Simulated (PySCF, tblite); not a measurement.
# C₅H₈BrFSi: geometry, infrared bands and NMR shifts

What infrared bands and NMR shifts should C₅H₈BrFSi (`CC#C[C@@H](C)[Si@@H](F)Br`) show?

Programs: tblite 0.8.0 and PySCF 2.14.0, with density-fitted response routines of our own. Each step states its level of theory. These are calculated values for one molecule in the gas phase, unless marked as measured. Atoms are numbered from 0 throughout.

### 1 The starting structure

16 atoms, charge 0, multiplicity 1; geometry from: force field or distance geometry start.

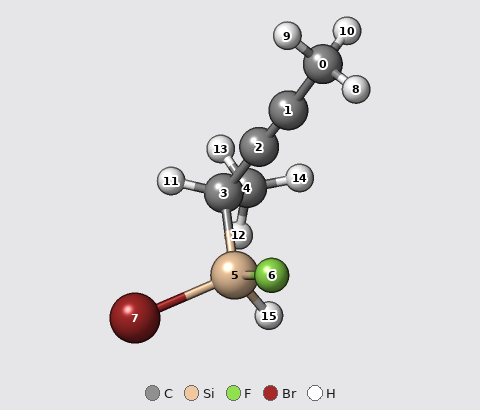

The starting geometry (carbon grey, silicon light orange, fluorine green, bromine red, hydrogen white), atoms numbered; sticks join atoms by distance.

### 2 Optimising the geometry with GFN2-xTB

What the job is given:

```
{"job": {"kind": "relax", "xc": "GFN2-xTB", "basis": "xTB"}, "charge": 0, "multiplicity": 1}
C      3.058300    -0.936400     0.001900
C      1.679400    -0.414200     0.221300
C      0.576500    -0.004500     0.437500
C     -0.796300     0.491900     0.682800
C     -1.023000     1.752000    -0.097300
Si    -2.002600    -0.855900     0.226600
F     -1.261400    -2.305200    -0.134800
Br    -3.390700    -1.107100     2.004400
H      3.043300    -1.856800    -0.610200
H      3.551400    -1.151400     0.988100
H      3.602500    -0.105100    -0.471800
H     -0.937800     0.777100     1.762800
H     -2.115500     1.821900    -0.288500
H     -0.646700     2.598300     0.498100
H     -0.507600     1.734100    -1.084200
H     -2.837400    -0.429900    -0.880600
```

Started as:

```
OMP_NUM_THREADS=1 python probes_run.py task.json out
```

This one command runs all jobs of the session in turn.

What it wrote:

```text
step      E/eV     max force
  0    -690.15041    1.853
  1    -690.28230    3.369
  2    -690.33719    2.334
  3    -690.41687    0.502
  4    -690.44491    0.391
  5    -690.47020    0.368
  6    -690.48117    0.304
  7    -690.49332    0.207
  8    -690.50043    0.268
  9    -690.50681    0.194
 10    -690.51126    0.140
 11    -690.51512    0.146
 12    -690.51823    0.175
 13    -690.52086    0.132
 14    -690.52296    0.116
 15    -690.52467    0.118
 16    -690.52653    0.125
 17    -690.52910    0.137
 18    -690.53225    0.152
 19    -690.53517    0.163
 20    -690.53767    0.171
 21    -690.54026    0.167
 22    -690.54302    0.142
 23    -690.54570    0.106
 24    -690.54781    0.092
 25    -690.54943    0.098
 26    -690.55106    0.111
 27    -690.55316    0.114
 28    -690.55559    0.115
 29    -690.55772    0.105
 30    -690.55969    0.092
 31    -690.56142    0.099
 32    -690.56249    0.111
 33    -690.56338    0.084
 34    -690.56438    0.074
 35    -690.56596    0.076
 36    -690.56645    0.070
 37    -690.56746    0.078
 38    -690.56814    0.079
 39    -690.56898    0.065
 40    -690.56968    0.052
 41    -690.57022    0.048
 42    -690.57057    0.043
 43    -690.57088    0.046
 44    -690.57129    0.050
 45    -690.57203    0.088
 46    -690.57277    0.088
 47    -690.57318    0.050
 48    -690.57342    0.042
 49    -690.57363    0.045
 50    -690.57386    0.053
 51    -690.57408    0.047
 52    -690.57422    0.028
 53    -690.57432    0.030
 54    -690.57443    0.045
 55    -690.57458    0.051
 56    -690.57475    0.043
 57    -690.57490    0.027
 58    -690.57503    0.031
 59    -690.57519    0.038
 60    -690.57539    0.050
 61    -690.57564    0.048
 62    -690.57589    0.039
 63    -690.57607    0.038
 64    -690.57624    0.042
 65    -690.57650    0.043
 66    -690.57687    0.040
 67    -690.57730    0.039
 68    -690.57770    0.051
 69    -690.57811    0.058
 70    -690.57860    0.057
 71    -690.57923    0.063
 72    -690.58004    0.055
 73    -690.58081    0.083
 74    -690.58156    0.070
 75    -690.58229    0.090
 76    -690.58335    0.065
 77    -690.58466    0.081
 78    -690.58600    0.073
 79    -690.58638    0.070
 80    -690.58697    0.046
 81    -690.58729    0.049
 82    -690.58821    0.054
 83    -690.58874    0.058
 84    -690.58962    0.111
 85    -690.59057    0.128
 86    -690.59217    0.102
 87    -690.59359    0.117
 88    -690.59496    0.111
 89    -690.59587    0.153
 90    -690.59871    0.213
 91    -690.60221    0.232
 92    -690.60668    0.247
 93    -690.60960    0.239
 94    -690.61228    0.111
 95    -690.61383    0.119
 96    -690.61551    0.115
 97    -690.61741    0.105
 98    -690.61822    0.113
 99    -690.61933    0.129
100    -690.62074    0.096
101    -690.62224    0.090
102    -690.62370    0.127
103    -690.62476    0.084
104    -690.62601    0.075
105    -690.62670    0.140
106    -690.62710    0.246
107    -690.62764    0.054
108    -690.62793    0.073
109    -690.62822    0.085
110    -690.62849    0.055
111    -690.62865    0.030
112    -690.62874    0.032
113    -690.62882    0.030
114    -690.62891    0.023
115    -690.62898    0.018
116    -690.62904    0.022
117    -690.62910    0.028
118    -690.62923    0.032
119    -690.62945    0.042
120    -690.62971    0.043
121    -690.62990    0.024
122    -690.62999    0.023
123    -690.63003    0.024
124    -690.63007    0.018
125    -690.63011    0.012
126    -690.63014    0.008
```

Hardware: 1 thread of Arm Neoverse N1, shared host.

Step by step: (not every step is listed)

| step | energy from step 0 (eV) | largest force (eV/Å) |
| --- | --- | --- |
| 0 | 0.0000 | 1.8528 |
| 1 | -0.1319 | 3.3686 |
| 2 | -0.1868 | 2.3337 |
| 3 | -0.2665 | 0.5020 |
| 4 | -0.2945 | 0.3907 |
| 5 | -0.3198 | 0.3681 |
| 6 | -0.3308 | 0.3038 |
| 7 | -0.3429 | 0.2074 |
| 8 | -0.3500 | 0.2684 |
| 19 | -0.3848 | 0.1626 |
| 30 | -0.4093 | 0.0919 |
| 41 | -0.4198 | 0.0480 |
| 52 | -0.4238 | 0.0281 |
| 63 | -0.4257 | 0.0380 |
| 74 | -0.4312 | 0.0701 |
| 85 | -0.4402 | 0.1276 |
| 96 | -0.4651 | 0.1154 |
| 107 | -0.4772 | 0.0536 |
| 118 | -0.4788 | 0.0324 |
| 121 | -0.4795 | 0.0242 |
| 122 | -0.4796 | 0.0231 |
| 123 | -0.4796 | 0.0237 |
| 124 | -0.4797 | 0.0178 |
| 125 | -0.4797 | 0.0117 |
| 126 | -0.4797 | 0.0079 |

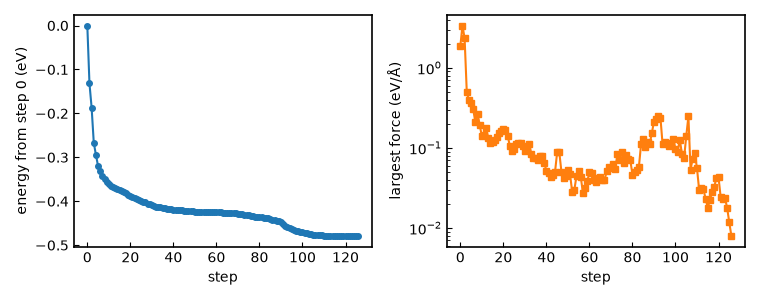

Energy and largest force along the relaxation.

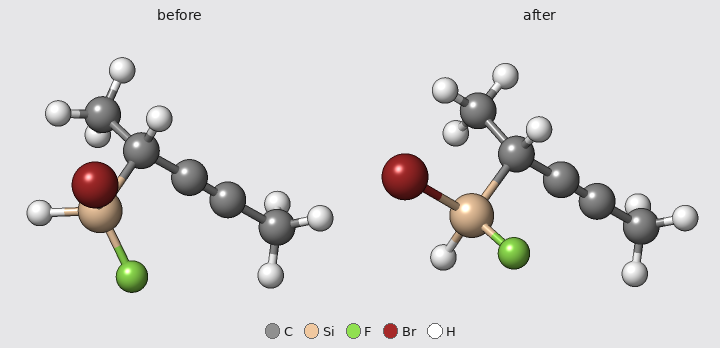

The geometry before (left) and after (right).

Close pairs (by a distance rule), those that changed most:

| bond | before (Å) | after (Å) | change (Å) |
| --- | --- | --- | --- |
| Si5–Br7 | 2.269 | 2.206 | -0.064 |
| Si5–F6 | 1.667 | 1.605 | -0.063 |
| C0–C1 | 1.491 | 1.447 | -0.044 |
| C3–Si5 | 1.865 | 1.901 | +0.035 |
| C0–H9 | 1.123 | 1.090 | -0.033 |
| C3–C4 | 1.499 | 1.533 | +0.033 |
| C2–C3 | 1.480 | 1.451 | -0.029 |
| C3–H11 | 1.126 | 1.100 | -0.026 |

The end geometry stands in the next job.

### 3 Vibrational analysis with GFN2-xTB

What the job is given:

```
{"job": {"kind": "ir", "xc": "GFN2-xTB", "basis": "xTB"}, "charge": 0, "multiplicity": 1}
C      3.052657    -0.807223    -0.182676
C      1.706603    -0.399111     0.155470
C      0.600691    -0.046915     0.455092
C     -0.747365     0.384311     0.776844
C     -1.031857     1.752473     0.147253
Si    -1.979201    -0.951160     0.218291
F     -1.723252    -2.286548     1.070549
Br    -4.025281    -0.322791     0.751916
H      3.029963    -1.715977    -0.784255
H      3.623365    -0.999922     0.725619
H      3.548290    -0.019760    -0.750584
H     -0.815184     0.485018     1.869667
H     -2.032378     2.096825     0.404009
H     -0.312088     2.485996     0.506140
H     -0.949064     1.701118    -0.937010
H     -1.953498    -1.347390    -1.170252
```

What it wrote:

```text
mode    cm-1     km/mol
  1      10.2      0.00
  2      24.4      1.56
  3      56.5      1.08
  4     107.3      4.91
  5     131.5      1.32
  6     162.3     14.34
  7     179.9     24.95
  8     223.6      3.10
  9     245.8     13.96
 10     264.9      2.27
 11     292.1      4.36
 12     346.7      1.94
 13     456.8     11.37
 14     463.7     34.73
 15     647.5    101.99
 16     649.7    325.73
 17     676.4     39.83
 18     797.3     67.29
 19     840.0    204.98
 20     992.1      1.68
 21    1024.1      9.19
 22    1025.8      6.27
 23    1040.6     24.88
 24    1092.9      5.51
 25    1179.4      7.49
 26    1225.2     31.01
 27    1275.4     19.60
 28    1392.9      3.13
 29    1420.1      4.35
 30    1457.0      5.10
 31    1457.9      5.05
 32    1495.8      4.32
 33    1509.5      5.22
 34    2411.9      9.84
 35    2425.2    200.58
 36    2876.2     39.70
 37    2998.8     23.61
 38    3000.9     22.60
 39    3008.9     31.95
 40    3022.1     44.61
 41    3024.3     28.78
 42    3034.4     17.73
```

Hardware: 1 thread of Arm Neoverse N1, shared host.

The strongest bands and the atoms that carry them (share of the mass-weighted mode):

| cm⁻¹ | km/mol | atoms |
| --- | --- | --- |
| 648 | 102.0 | H15 89 % |
| 650 | 325.7 | H15 77 %, Si5 15 % |
| 676 | 39.8 | C3 42 %, Si5 15 %, H15 11 % |
| 797 | 67.3 | C3 35 %, C0 20 % |
| 840 | 205.0 | F6 48 %, Si5 42 % |
| 2425 | 200.6 | H15 96 % |
| 2876 | 39.7 | H11 93 % |
| 3022 | 44.6 | H12 74 %, H13 17 % |

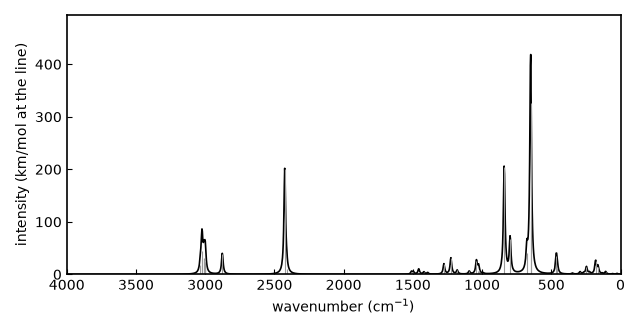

The infrared spectrum from these modes, unscaled. Lines are broadened to a width of 14 cm⁻¹ (Lorentzian).

### 4 NMR shieldings: PBE0/pcSseg-1

Settings changed since step 3:

```diff
@@ -1,2 +1,2 @@
-{"job": {"kind": "ir", "xc": "GFN2-xTB", "basis": "xTB"}, "charge": 0, "multiplicity": 1}
+{"job": {"kind": "nmr", "xc": "PBE0", "basis": "pcSseg-1"}, "charge": 0, "multiplicity": 1}
 C      3.052657    -0.807223    -0.182676
```

With the program's defaults for keys left out, this is: GIAO PBE0/pcSseg-1 NMR shielding, non-relativistic, gas phase.

What it wrote:

```text
coarse grid: 64720 points
cycle   1  E = -3157.7328902302  dE = -3.129e-01  |g| = 9.273e-01  |ddm| = 4.271e+00
cycle   2  E = -3157.6788399011  dE =  5.405e-02  |g| = 9.616e-01  |ddm| = 1.526e+00
cycle   3  E = -3157.8165408497  dE = -1.377e-01  |g| = 2.448e-01  |ddm| = 1.036e+00
cycle   4  E = -3157.8244359378  dE = -7.895e-03  |g| = 5.854e-02  |ddm| = 2.039e-01
cycle   5  E = -3157.8249687919  dE = -5.329e-04  |g| = 2.886e-02  |ddm| = 7.289e-02
cycle   6  E = -3157.8251576398  dE = -1.888e-04  |g| = 8.020e-03  |ddm| = 2.683e-02
cycle   7  E = -3157.8251734741  dE = -1.583e-05  |g| = 1.032e-03  |ddm| = 8.470e-03
cycle   8  E = -3157.8251736706  dE = -1.965e-07  |g| = 3.219e-04  |ddm| = 1.157e-03
final grid: 135624 points
cycle   9  E = -3157.8252391864  dE = -3.925e-08  |g| = 4.043e-04  |ddm| = 3.130e-03
cycle  10  E = -3157.8252391751  dE =  1.133e-08  |g| = 4.808e-04  |ddm| = 8.335e-04
cycle  11  E = -3157.8252392187  dE = -4.361e-08  |g| = 3.947e-05  |ddm| = 4.364e-04
cycle  12  E = -3157.8252392190  dE = -2.701e-10  |g| = 8.238e-06  |ddm| = 3.712e-05
converged SCF energy = -3157.8252392190

GIAO shielding tensors (ppm)
atom      isotropic    diamagn.    paramagn.     s11        s22        s33       span
  0 C      182.060     253.948     -71.888    174.288    174.763    197.129     22.841
  1 C      100.630     269.084    -168.454     17.887     20.091    263.912    246.024
  2 C      103.937     263.159    -159.221     12.059     22.031    277.722    265.662
  3 C      166.221     255.639     -89.418    158.578    161.920    178.166     19.588
  4 C      170.230     247.225     -76.995    153.662    170.323    186.706     33.045
  5 Si     331.501     875.456    -543.955    306.689    321.375    366.439     59.750
  6 F      333.851     468.110    -134.259    299.126    335.809    366.617     67.491
  7 Br    2554.001    3124.682    -570.681   2253.566   2544.768   2863.667    610.101
  8 H       29.688      29.898      -0.210     24.211     28.256     36.596     12.385
  9 H       29.640      27.950       1.690     24.323     27.794     36.803     12.480
 10 H       29.687      29.516       0.171     24.286     28.081     36.694     12.408
 11 H       29.304      30.910      -1.606     25.093     29.006     33.813      8.720
 12 H       30.386      29.594       0.792     23.928     30.992     36.238     12.310
 13 H       30.166      29.959       0.207     25.630     27.991     36.876     11.246
 14 H       30.697      30.884      -0.186     27.772     28.244     36.076      8.303
 15 H       26.193      28.767      -2.574     22.516     24.296     31.766      9.251
```

Run time: 69 s. Hardware: 1 thread of Arm Neoverse N1, shared host; peak memory 0.86 GiB.

Shifts follow as δ = σ(reference) − σ, with reference shieldings (ppm) from runs at the same level and on the same kind of geometry: 1H TMS 31.72, 13C TMS 186.9, 29Si TMS 349.2, 19F CFCl3 170.9, 79Br HBr 2622. The references are single molecules in the gas phase, so shifts against H2O, NH3, PH3, H3PO4 or CFCl3 are not on the usual liquid scales and can be off by tens of ppm. Atoms listed in one row are averaged.

| atoms | environment | σ (ppm) | δ (ppm) | δ scaled to CDCl3 |
| --- | --- | --- | --- | --- |
| C1 | alkyne carbon | 100.6 | 86.3 | 82.3 |
| C2 | alkyne carbon | 103.9 | 83.0 | 79.1 |
| C3 | propargylic sp3 CH bonded to Si | 166.2 | 20.7 | 18.3 |
| C4 | methyl carbon | 170.2 | 16.7 | 14.4 |
| C0 | propargylic methyl carbon | 182.1 | 4.9 | 2.8 |
| H15 | hydrogen on a silicon bonded to C, Br, F | 26.19 | 5.52 | – |
| H11 | hydrogen on a propargylic sp3 CH bonded to Si | 29.30 | 2.41 | 2.38 |
| H8, H9, H10 | hydrogen on a propargylic methyl carbon | 29.67 | 2.05 | 2.03 |
| H12, H13, H14 | hydrogen on a methyl carbon | 30.42 | 1.30 | 1.33 |
| Si5 | silicon bonded to C, Br, F, H | 331.5 | 17.7 | – |
| F6 | fluorine bonded to Si | 333.9 | -162.9 | – |
| Br7 | bromine bonded to Si | 2554 | 68 | – |

The scaled column applies a straight-line fit of computed shieldings to shifts measured in CDCl3, with any fitted terms for Cl, Br or S neighbours, and one for carbons that bear F (root-mean-square error 0.16 ppm for H, 1.9 ppm for C).

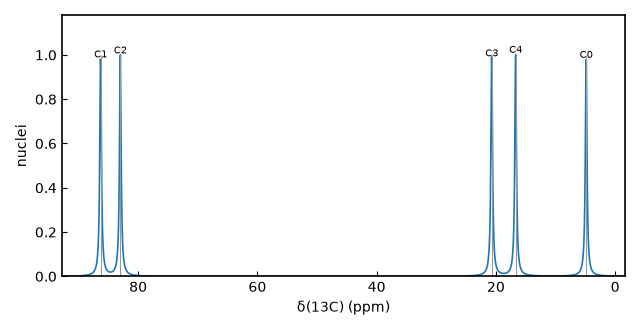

13C lines at the computed shifts, without couplings. Lines are broadened to a width of 0.33 ppm (Lorentzian).

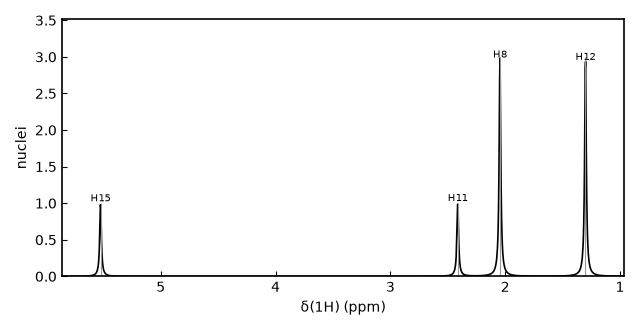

1H lines at the computed shifts, without couplings. Lines are broadened to a width of 0.02 ppm (Lorentzian).

The run also stored atomic charges by several schemes (e):

| atoms | Mulliken | IAO | Hirshfeld | ESP fit |
| --- | --- | --- | --- | --- |
| C0 | -0.19 | -0.44 | -0.10 | -0.60 |
| C1 | -0.31 | -0.05 | -0.05 | 0.24 |
| C2 | 0.06 | -0.09 | -0.07 | -0.42 |
| C3 | -0.62 | -0.41 | -0.10 | 0.22 |
| C4 | -0.22 | -0.41 | -0.11 | -0.58 |
| Si5 | 1.13 | 1.17 | 0.42 | 0.22 |
| F6 | -0.40 | -0.53 | -0.20 | -0.20 |
| Br7 | -0.37 | -0.26 | -0.10 | -0.12 |

Hirshfeld charges:

C0 -0.10; C1 -0.05; C2 -0.07; C3 -0.10; C4 -0.11; Si5 0.42; F6 -0.20; Br7 -0.10; H8 0.06; H9 0.06; H10 0.06; H11 0.06; H12 0.03; H13 0.05; H14 0.04; H15 -0.06

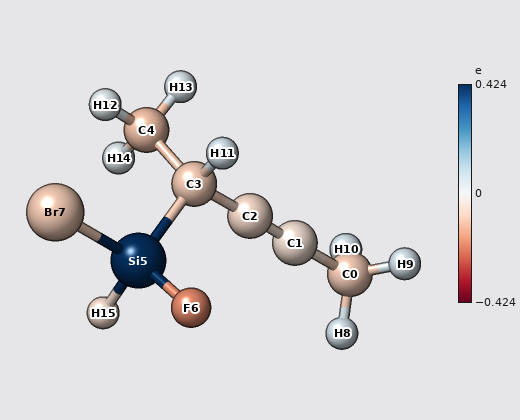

Hirshfeld charges, as colours on the atoms.

Mayer bond orders: C0–C1 1.23, C1–C2 2.57, C2–C3 1.03, C3–C4 1.04, C3–Si5 0.86, Si5–F6 0.96, Si5–Br7 0.92.

### 5 Summary of results

```
                                                              quantity                            value
                             strongest single infrared mode (GFN2-xTB)             650 cm⁻¹, 326 km/mol
                                          zero-point energy (GFN2-xTB)                    71.4 kcal/mol
                                13C shifts against TMS (PBE0/pcSseg-1)  86.3, 83.0, 20.7, 16.7, 4.9 ppm
1H shifts against TMS (PBE0/pcSseg-1, means over atoms taken as alike)       5.52, 2.41, 2.05, 1.30 ppm
                               29Si shifts against TMS (PBE0/pcSseg-1)                         17.7 ppm
                              19F shifts against CFCl3 (PBE0/pcSseg-1)                       -162.9 ppm
                               79Br shifts against HBr (PBE0/pcSseg-1)                           68 ppm
```

What this shows: Relaxing lowered the energy by 0.480 eV in 126 steps; the close pair that moved most is Si5–Br7, from 2.269 to 2.206 Å. All 42 modes are real, so the xTB geometry is a minimum. Unscaled tight-binding wavenumbers are off by several per cent, some by more. Its intensities can rank the bands wrongly. At PBE0/pcSseg-1: Shielding is most anisotropic at Br7 (span 610 ppm, paramagnetic term -571 ppm). Spin-orbit coupling is left out, which matters for shieldings and couplings at and beside the heavy atoms.
